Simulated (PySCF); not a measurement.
Atomic calculation, with input and output: Pt⁺

- system: Pt⁺, configuration 1s2 2s2 2p6 3s2 3p6 3d10 4s2 4p6 4d10 4f14 5s2 5p6 5d8 6p1, multiplicity 4.
- method: unrestricted HSE06, def2-TZVPPD with ECP60, scalar-relativistic core potential (PySCF)

Input file:
```python
from pyscf import gto, scf, dft, mp, cc
mol = gto.M(atom="Pt 0 0 0", charge=1, spin=3, symmetry="D2h",
            basis="def2-TZVPPD",
            ecp="def2-TZVPPD")
mf = dft.UKS(mol, xc="HSE06")
mf.irrep_nelec = {'Ag': (3, 1), 'B1g': (1, 1), 'B2g': (1, 1), 'B3g': (1, 1), 'B1u': (1, 1), 'B2u': (2, 1), 'B3u': (1, 1)}
mf.kernel()
```

The script is an equivalent of what the driver set up; the driver started from orbitals of its own, so the log can be shorter than this script's would be, and it computed the properties (radii, ⟨L²⟩, response) afterwards. It held the occupations shell by shell, which the script's counts by irreducible representation don't always enforce.

The program's output (extracts):
```
damping factor = 0
level_shift factor = 0
DIIS = <class 'pyscf.scf.diis.CDIIS'>
diis_start_cycle = 1
diis_space = 10
diis_damp = 0
SCF conv_tol = 1e-09
SCF conv_tol_grad = None
number electrons alpha = 10  beta = 7
XC functionals = HSE06
    J. Heyd, G. E. Scuseria, and M. Ernzerhof.,  J. Chem. Phys. 118, 8207 (2003)
    J. Heyd, G. E. Scuseria, and M. Ernzerhof.,  J. Chem. Phys. 124, 219906 (2006)
    A. V. Krukau, O. A. Vydrov, A. F. Izmaylov, and G. E. Scuseria.,  J. Chem. Phys. 125, 224106 (2006)
cycle= 1 E= -118.631758315861  delta_E= -0.00768  |g|= 0.0151  |ddm|= 0.26
cycle= 2 E= -118.631825314237  delta_E= -6.7e-05  |g|= 0.0087  |ddm|= 0.036
cycle= 3 E= -118.631851345597  delta_E= -2.6e-05  |g|= 0.00172  |ddm|= 0.00772
cycle= 4 E= -118.631852368308  delta_E= -1.02e-06  |g|= 0.000105  |ddm|= 0.00205
cycle= 5 E= -118.631852373328  delta_E= -5.02e-09  |g|= 1.47e-05  |ddm|= 0.000163
cycle= 6 E= -118.631852373551  delta_E= -2.24e-10  |g|= 1.89e-06  |ddm|= 4.34e-05
converged SCF energy = -118.631852373551  <S^2> = 3.7508717  2S+1 = 4.0004358
```

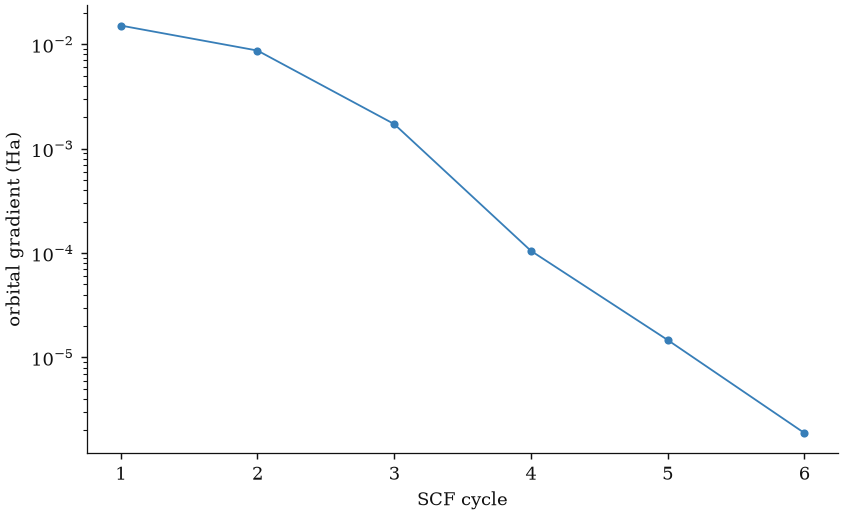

Convergence: orbital gradient against the SCF cycle. The residual falls at every step. It goes from 0.015 to 1.9×10⁻⁶ in 6 steps.

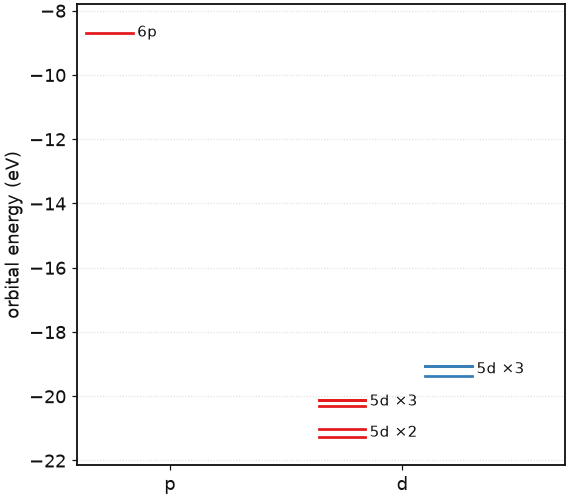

Orbital energies of the mean field, from the top down to −21.3 eV, by angular momentum, α spin at the left of each column and β at the right; ×n counts the orbitals under one label. Empty levels that the record names by l alone aren't drawn. The highest filled orbital is 6p α at −8.69 eV, the lowest empty one d β at −15.7 eV.

Results in brief:

- outcome: converged
- total energy (valence electrons, under a core potential): −118.631852 hartree
- ⟨S²⟩: 3.751
- ⟨L²⟩: 14.02
- SCF iterations: 6
- hardware: 1 CPU thread, shared host
- CPU time: 1.6 s (integrals apart)

Remarks:

The driver held the occupations shell by shell, and empty s levels lie below the filled 6p. This is not the ground configuration of the species. ⟨L²⟩ departs from that of the intended term, so the determinant mixes terms.
